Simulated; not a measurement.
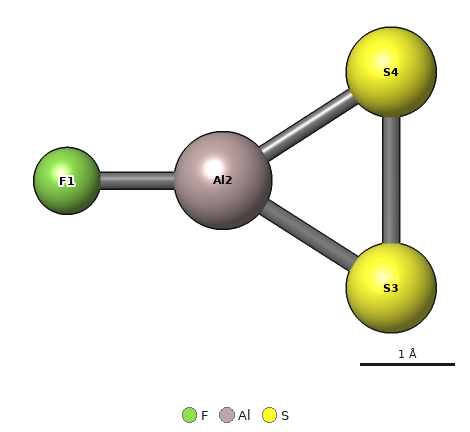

The starting structure (ball-and-stick view, seen on its broad side; atoms are numbered from 1 in the order of the input). Sticks mark near contacts. Bond lengths as drawn: Al–F 1.68 Å, Al–S 2.15 Å and S–S 2.32 Å.

## Geometry relaxation of AlS2F

- system: AlS2F
- method: RHF/def2-SVPD

Figures and captions count atoms from 1; the log counts them from 0 in places.

Input file
```yaml
crystal:
  periodic: [false, false, false]
  atoms:
    - { symbol: F, position_ang: [-1.08303, -0.237889, 1.856382] }
    - { symbol: Al, position_ang: [-0.24367, -0.053561, 0.417703] }
    - { symbol: S, position_ang: [-0.14545, 0.890282, -1.513456] }
    - { symbol: S, position_ang: [1.47216, -0.598832, -0.76063] }
basis:
  gaussian: { orbitals: def2-SVPD }
hamiltonian:
  xc: hf
output:
  forces: true
relax:
  f_tol: 0.003
  max_steps: 120
```

Launched with:
```bash
dft run input.yaml --threads 1 --pin off --max-ram 2560MiB --backend cpu --events-out ev --progress --plain --runs-dir out
```

Log
```
The last accepted step is kept in [file] (removed where the run ends without a failure and the disk answers)
Engine: dft, aarch64-unknown-linux-gnu
Functional definition: HF
  exchange = exact_x
  correlation = 0
971 factors; integrals over basis functions are off by at most 2.9e-4 eV
mean field evaluation 1: about -30913.9171 eV, gradient 3.0e1 eV
mean field evaluation 2: about -30913.9177 eV, gradient 3.0e1 eV
mean field evaluation 4: about -30915.9030 eV, gradient 2.1e0 eV
mean field evaluation 8: about -30915.9320 eV, gradient 2.5e-4 eV
mean field -30915.93208351 eV, -1136.1395484976 hartree, gradient 2.4e-5 eV, S^2 0.000000; 0 other end points of the search recorded, 0 dependent functions left out
the calculation of the forces begins
reference -30915.93208351 eV, -1136.1395484976 hartree; 27, 27 occupied and 74, 74 virtual orbitals, 971 factors
relax step   1: F+E_penalty+E_count = -30915.93208351 eV  Δ(F+E_penalty+E_count) = +0.000e0 eV  max|allowed force component| = 1.070e0 eV/Å  Δτ_max = 0.0000 Å  (32 SCF iters, accepted)
these checks for a lower state are left out or cut short: starts, cluster_reference, orbital_swaps, neighbouring_geometries, increment
971 factors; integrals over basis functions are off by at most 2.7e-4 eV
mean field evaluation 16: about -30915.9739 eV, gradient 1.5e-5 eV
mean field -30915.97385540 eV, -1136.1410835860 hartree, gradient 1.5e-5 eV, S^2 0.000000; 0 other end points of the search recorded, 0 dependent functions left out
the calculation of the forces begins
reference -30915.97385540 eV, -1136.1410835860 hartree; 27, 27 occupied and 74, 74 virtual orbitals, 971 factors
relax step   2: F+E_penalty+E_count = -30915.97385540 eV  Δ(F+E_penalty+E_count) = -4.177e-2 eV  max|allowed force component| = 5.991e-1 eV/Å  Δτ_max = 0.0231 Å  (26 SCF iters, accepted)
these checks for a lower state are left out or cut short: starts, cluster_reference, orbital_swaps, neighbouring_geometries, increment
971 factors; integrals over basis functions are off by at most 2.6e-4 eV
mean field -30915.98381986 eV, -1136.1414497735 hartree, gradient 1.8e-5 eV, S^2 0.000000; 0 other end points of the search recorded, 0 dependent functions left out
the calculation of the forces begins
reference -30915.98381986 eV, -1136.1414497735 hartree; 27, 27 occupied and 74, 74 virtual orbitals, 971 factors
relax step   3: F+E_penalty+E_count = -30915.98381986 eV  Δ(F+E_penalty+E_count) = -9.964e-3 eV  max|allowed force component| = 2.596e-2 eV/Å  Δτ_max = 0.0151 Å  (26 SCF iters, accepted)
these checks for a lower state are left out or cut short: starts, cluster_reference, orbital_swaps, neighbouring_geometries, increment
971 factors; integrals over basis functions are off by at most 2.6e-4 eV
mean field -30915.98384854 eV, -1136.1414508272 hartree, gradient 9.2e-6 eV, S^2 0.000000; 0 other end points of the search recorded, 0 dependent functions left out
the calculation of the forces begins
reference -30915.98384854 eV, -1136.1414508272 hartree; 27, 27 occupied and 74, 74 virtual orbitals, 971 factors
relax step   4: F+E_penalty+E_count = -30915.98384854 eV  Δ(F+E_penalty+E_count) = -2.867e-5 eV  max|allowed force component| = 5.116e-4 eV/Å  Δτ_max = 0.0008 Å  (27 SCF iters, accepted)
971 factors; integrals over basis functions are off by at most 2.6e-4 eV
mean field evaluation 32: about -30915.9556 eV, gradient 2.1e0 eV
```

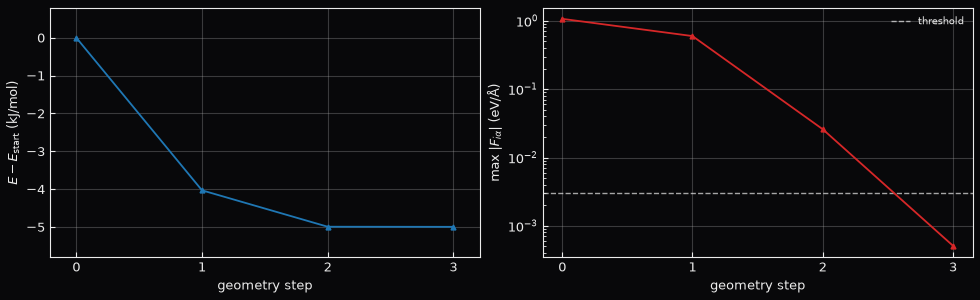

Progress of the relaxation, step by step (the first geometry is step 0 here and step 1 in the log).

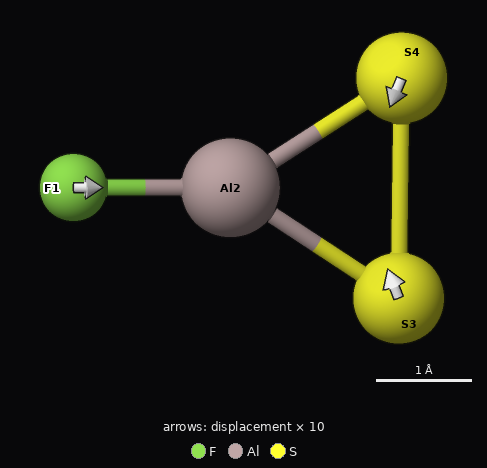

The starting structure with the displacements as white arrows, magnified 10 times (ball-and-stick view, seen at a tilt). The two geometries are laid on each other by the best rigid fit. After 3 geometry steps the energy has fallen by 4.99 kJ/mol. The largest force component goes from 1.1 to 0.00051 eV/Å. The largest moves after the best rigid fit, 0.034 Å, are those of S3 and S4. Largest moves by element: S 0.034 Å, F 0.033 Å, Al 0.007 Å. Among the contacts that change: S3–S4 2.324 → 2.260 Å, F1–Al2 1.676 → 1.636 Å, Al2–S3 2.152 → 2.130 Å. (Atoms are counted from 1 in the order of the input.)

```
mean field -30915.98384854 eV, -1136.1414508272 hartree, gradient 9.2e-6 eV, S^2 0.000000; 1 other end points of the search recorded, 0 dependent functions left out
the calculation of the forces begins
reference -30915.98384854 eV, -1136.1414508272 hartree; 27, 27 occupied and 74, 74 virtual orbitals, 971 factors
Total energy: -30915.98384854 eV, -1136.1414508272 hartree
Atom 0 at    -1.066590    -0.234305     1.828233 Å, force     0.000229     0.000051    -0.000378 eV/Å
Atom 1 at    -0.247332    -0.054333     0.423959 Å, force    -0.000314    -0.000071     0.000512 eV/Å
Atom 2 at    -0.129620     0.868432    -1.492188 Å, force     0.000197    -0.000132     0.000005 eV/Å
Atom 3 at     1.443553    -0.579794    -0.760005 Å, force    -0.000112     0.000152    -0.000138 eV/Å
Dipole moment:    -0.177287    -0.038945     0.303896 e Å
```

Trajectory as extended XYZ (Å, eV, eV/Å), 4 frames, from step=1 to step=4
```
4
Properties=species:S:1:pos:R:3:forces:R:3 step=1 energy=-30915.93208
F    -1.0830   -0.2379    1.8564    0.6246   0.1371  -1.0705
Al   -0.2437   -0.0536    0.4177   -0.3290  -0.0721   0.5637
S    -0.1454    0.8903   -1.5135    0.3638  -0.5035   0.4914
S     1.4722   -0.5988   -0.7606   -0.6595   0.4385   0.0153
4
Properties=species:S:1:pos:R:3:forces:R:3 step=2 energy=-30915.97386
F    -1.0738   -0.2359    1.8405    0.3495   0.0768  -0.5991
Al   -0.2437   -0.0535    0.4178   -0.3126  -0.0686   0.5357
S    -0.1353    0.8757   -1.4987    0.1392  -0.1492   0.1051
S     1.4528   -0.5863   -0.7596   -0.1761   0.1411  -0.0417
4
Properties=species:S:1:pos:R:3:forces:R:3 step=3 energy=-30915.98382
F    -1.0662   -0.2342    1.8276   -0.0152  -0.0033   0.0260
Al   -0.2474   -0.0544    0.4240    0.0068   0.0015  -0.0117
S    -0.1293    0.8679   -1.4917   -0.0090   0.0131  -0.0133
S     1.4429   -0.5794   -0.7600    0.0174  -0.0112  -0.0010
4
Properties=species:S:1:pos:R:3:forces:R:3 step=4 energy=-30915.98385
F    -1.0666   -0.2343    1.8282    0.0002   0.0001  -0.0004
Al   -0.2473   -0.0543    0.4240   -0.0003  -0.0001   0.0005
S    -0.1296    0.8684   -1.4922    0.0002  -0.0001   0.0000
S     1.4436   -0.5798   -0.7600   -0.0001   0.0002  -0.0001
```

Key numbers

- outcome: converged
- total energy: −30915.9838 eV
- mean-field energy: −30915.9838 eV
- largest force (length of the vector) at the end: 0.001 eV/Å
- hardware: 1 thread of Arm Neoverse V2, 112 GiB of memory available, shared host
- wall time: 9.9 s
- peak memory: 0.19 GiB
